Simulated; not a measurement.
## Al5AgS8 (F-43m):Ag_Al (site 1), thermodynamic levels from a 56-atom cell

Charge states of Ag_Al (site 1) in Al5AgS8 (F-43m), set against the band edges. Model: a cell of 56 host atoms with 1 Al taken out and 1 Ag put in.

Program: an electronic-structure code. Level of theory: place-levels on PBEsol runs: charge-transition levels and formation energies with image-charge correction and potential alignment at the atomic sites. Results are calculated unless marked as measured.

## (1) Starting point

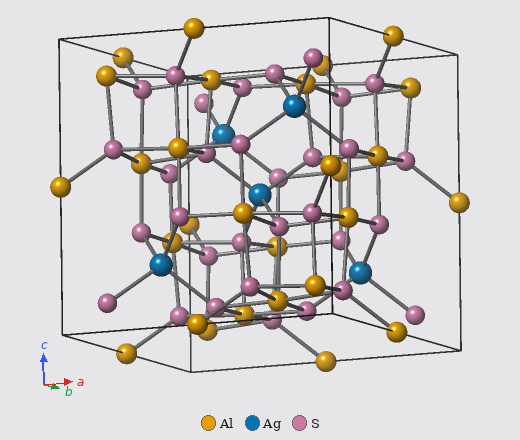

Start, viewed slightly off an axis; aluminium orange, silver blue, sulfur pink. Some periodic images of atoms are drawn too.

The cell holds 56 atoms: 19 Al, 5 Ag and 32 S. Its edges and angles: a = 10.073 Å, b = 10.073 Å, c = 10.073 Å, α = 90.0°, β = 90.0°, γ = 90.0°. It derives from Al5AgS8 (space group F-43m). Nearest the centre at fractional (0.500, 0.500, 0.500): Ag20 at 0.00 Å, S53 at 2.33 Å, S42 at 2.33 Å, S48 at 2.33 Å, S51 at 2.33 Å, Al1 at 4.20 Å, Al10 at 4.20 Å, Al3 at 4.20 Å.

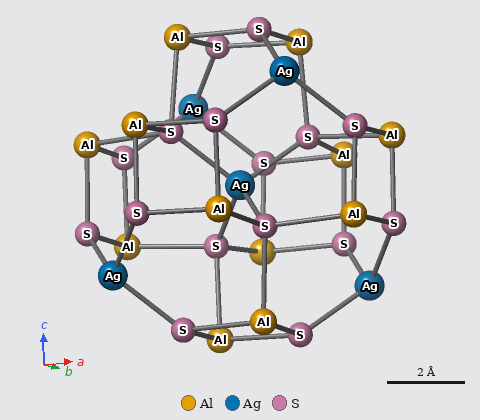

The atoms within 5 Å of the centre.

Known beforehand: the electronic dielectric constant, 6.85, and the static one, 11.47, from a response run on this crystal (DFPT, PBEsol) at that run's own cell.

The cell's shortest repeat is 10.1 Å.

## (2) Charge states

A transition level is the Fermi level at which two charge states cost the same, so each charge needs its own total energy, at its own relaxed structure.

Random displacements of about 0.05 Å break the site symmetry at the start, so that the relaxation can reach a distorted minimum if there is one. Forces are taken at one point at (¼, ¼, ¼). The cell holds 2 electrons more than the neutral one, with a uniform background that keeps it neutral on the whole.

The sampling was tested on the host first: at the k-points planned (1x1x1 shifted 0.25 0.25 0.25) its energy lies 0.000 eV an atom from the dense-mesh value, under the bound of 0.02 eV set for this test; that bounds the host's error, not the defect's.

One of the inputs; charge, spin and start change from state to state.

qm2.relax/input.yaml reads:

```yaml
crystal:
  lattice:
    - [10.0726001, 0.0, 0.0]
    - [0.0, 0.0, -10.0726001]
    - [0.0, 10.0726001, 0.0]
  atoms:
    - { symbol: Al, position: [0.11855736, 0.38144264, 0.61855736] }
    - { symbol: Al, position: [0.11855736, 0.88144264, 0.11855736] }
    - { symbol: Al, position: [0.61855736, 0.38144264, 0.11855736] }
    - { symbol: Al, position: [0.61855736, 0.88144264, 0.61855736] }
    - { symbol: Al, position: [0.38144264, 0.38144264, 0.88144264] }
    - { symbol: Al, position: [0.38144264, 0.88144264, 0.38144264] }
    - { symbol: Al, position: [0.88144264, 0.38144264, 0.38144264] }
[... 1 atom line left out ...]
    - { symbol: Al, position: [0.38144264, 0.11855736, 0.61855736] }
    - { symbol: Al, position: [0.38144264, 0.61855736, 0.11855736] }
[... 1 atom line left out ...]
    - { symbol: Al, position: [0.88144264, 0.61855736, 0.61855736] }
[... 1 atom line left out ...]
    - { symbol: Al, position: [0.11855736, 0.61855736, 0.38144264] }
    - { symbol: Al, position: [0.61855736, 0.11855736, 0.38144264] }
    - { symbol: Al, position: [0.61855736, 0.61855736, 0.88144264] }
[... 3 atom lines left out ...]
    - { symbol: Al, position: [0.5, 0.5, 0.5] }
[... 9 atom lines left out ...]
    - { symbol: S, position: [0.11385327, 0.61385327, 0.61385327] }
    - { symbol: S, position: [0.61385327, 0.11385327, 0.61385327] }
    - { symbol: S, position: [0.61385327, 0.61385327, 0.11385327] }
[... 9 atom lines left out ...]
    - { symbol: S, position: [0.36634011, 0.63365989, 0.36634011] }
[... 5 atom lines left out ...]
    - { symbol: S, position: [0.63365989, 0.63365989, 0.63365989] }
[... 2 atom lines left out ...]
    - { symbol: S, position: [0.63365989, 0.36634011, 0.36634011] }
[... 1 atom line left out ...]
    - { symbol: S, position: [0.36634011, 0.36634011, 0.63365989] }
[... 2 atom lines left out ...]
    - { symbol: S, position: [0.86634011, 0.86634011, 0.63365989] }
  supercell: [1, 1, 1]
  defects: [{ substitution: { at: 19, symbol: Ag } }]
total_charge: -2
basis:
  ecutwfc: 420
  xc_grid: 2
hamiltonian:
  xc: pbesol
kpoints:
  mp_grid: { grid: [1, 1, 1], shift: [0.25, 0.25, 0.25] }
scf:
  occupations: { method: fixed }
  max_iter: 60
output:
  forces: true
  charged_corrections: { epsilon: 6.85, static_epsilon: 11.47 }
relax:
  f_tol: 0.02
  max_steps: 80
  random_displacement: { amplitude: 0.05, seed: 1014 }
checkpoint:
  write: "../qm2.relax.run"
  compress: false
  write_wavefunctions: true
  write_every: 100000
```

The run is started by

```console
$ dft run input.yaml --threads 4 --pin off --max-ram 7536MiB --backend cpu --events-out ev --progress --plain --runs-dir out
```

Defect states can disperse in a cell of this size, so the energy is taken again at a 2×2×2 shifted mesh, on the relaxed structure.

The run of this state that the levels use, under PBEsol:

qm2.point/input.yaml reads:

```yaml
crystal:
  checkpoint: "../qm2.relax.run"
  host: checkpoint
total_charge: -2
basis:
  ecutwfc: 420
  xc_grid: 2
hamiltonian:
  xc: pbesol
kpoints:
  mp_grid: { grid: [2, 2, 2], shift: [0.5, 0.5, 0.5] }
scf:
  occupations: { method: fermi_dirac, width: 0.01 }
  max_iter: 60
output:
  forces: true
  eigenvalues: true
  charged_corrections:
    epsilon: 6.85
    static_epsilon: 11.47
    defect_position: [0.5, 0.5, 0.5]
  eigenstates: { localisation: true }
  populations: true
checkpoint:
  read: "../qm2.relax.run"
  write: "../qm2.point.run"
  compress: false
  write_wavefunctions: false
  write_every: 100000
```

Relaxations under PBEsol at one point at (¼, ¼, ¼); times on 4 threads of Arm Neoverse V2, shared host:

| charge | moment (μB) | occupations | outcome | steps | largest displacement against the far atoms (Å) | time |
| --- | --- | --- | --- | --- | --- | --- |
| −2 | 0 | fixed | converged | 7 | 0.17 | 57 s |
| −1 | 1 | fixed | converged | 8 | 0.17 | 2.7 min |
| 0 | 0 | fixed | not converged | - | - | 34 s |
| 0 | 0 | fermi-dirac | converged | 6 | 0.16 | 59 s |
| +1 | 1 | fixed | converged | 8 | 0.16 | 4.3 min |
| +2 | 0 | fixed | converged | 7 | 0.15 | 62 s |
| 0 | 2 | fixed | converged | 6 | 0.17 | 1.9 min |
| +2 | 2 | fixed | converged | 10 | 0.16 | 5.2 min |

Single points under PBEsol at a 2×2×2 shifted mesh; times on 4 threads of Arm Neoverse V2, shared host:

| charge | moment (μB) | occupations | outcome | time |
| --- | --- | --- | --- | --- |
| −2 | 0 | fermi-dirac | converged | 60 s |
| −1 | 1 | fermi-dirac | converged | 2.2 min |
| 0 | 0 | fermi-dirac | converged | 67 s |
| +1 | 1 | fermi-dirac | converged | 2.6 min |
| +2 | 0 | fermi-dirac | converged | 59 s |
| 0 | 2 | fermi-dirac | converged | 2.5 min |
| +2 | 2 | fermi-dirac | converged | 2.6 min |

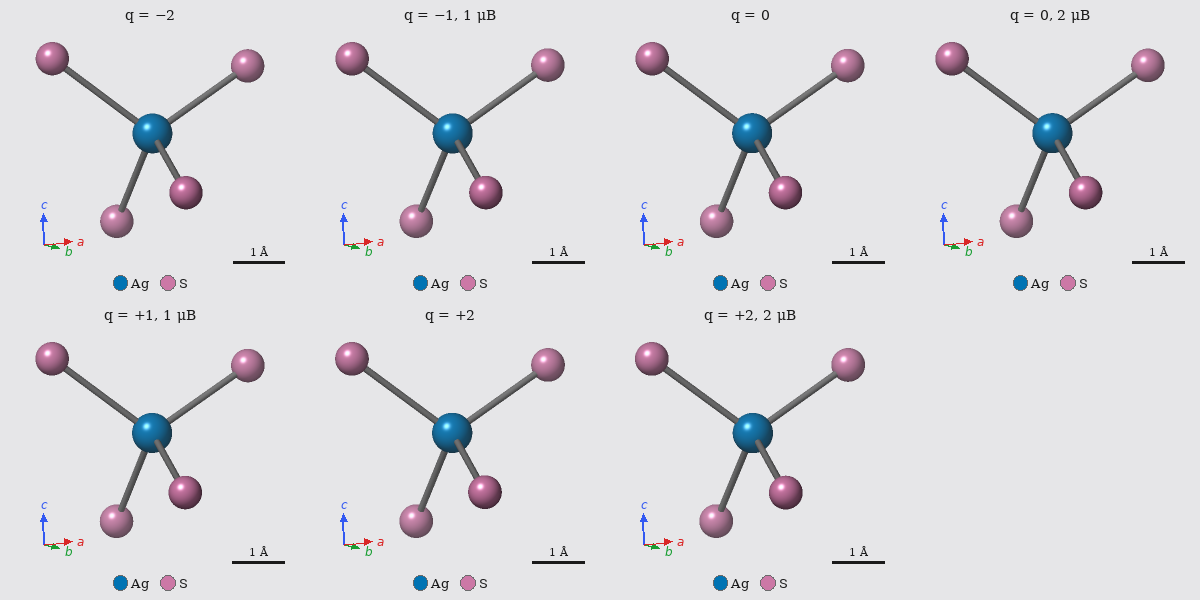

The structures near the centre after relaxation with PBEsol, by charge.

Distances (Å) from Ag20 to the nearest atoms after relaxation with PBEsol:

| charge | moment (μB) | 1. | 2. | 3. | 4. | 5. | 6. |
| --- | --- | --- | --- | --- | --- | --- | --- |
| −2 | 0 | S 2.46 | S 2.50 | S 2.51 | S 2.51 | Al 4.14 | Al 4.14 |
| −1 | 1 | S 2.45 | S 2.50 | S 2.50 | S 2.50 | Al 4.14 | Al 4.14 |
| 0 | 0 | S 2.45 | S 2.49 | S 2.49 | S 2.49 | Al 4.15 | Al 4.15 |
| 0 | 2 | S 2.45 | S 2.49 | S 2.49 | S 2.49 | Al 4.15 | Al 4.15 |
| +1 | 1 | S 2.45 | S 2.48 | S 2.48 | S 2.49 | Al 4.15 | Al 4.16 |
| +2 | 0 | S 2.44 | S 2.48 | S 2.48 | S 2.48 | Al 4.16 | Al 4.16 |
| +2 | 2 | S 2.44 | S 2.48 | S 2.48 | S 2.48 | Al 4.14 | Al 4.15 |

(Continued in part 2 of 3.)

[Logs are printed without paths, hosts, clocks, repeated set-up lines and the standing remarks that a program may print on its own settings, such as how far it seeks lower states.]

[Hosts, paths, dates, database ids (printed as entryN), source tags and the programs' standing remarks are cut or masked in the printed files.]

[Where a table of states has a column of steps, it counts the stored structures, which are thinned; the runs took as many ionic steps or more.]

[A defect's name tells the site on which it was built; relaxed atoms can leave that site.]

[For some hosts the program warned that the k-mesh of the response run may be too coarse for force constants and the static dielectric constant; such warnings are not shown here.]
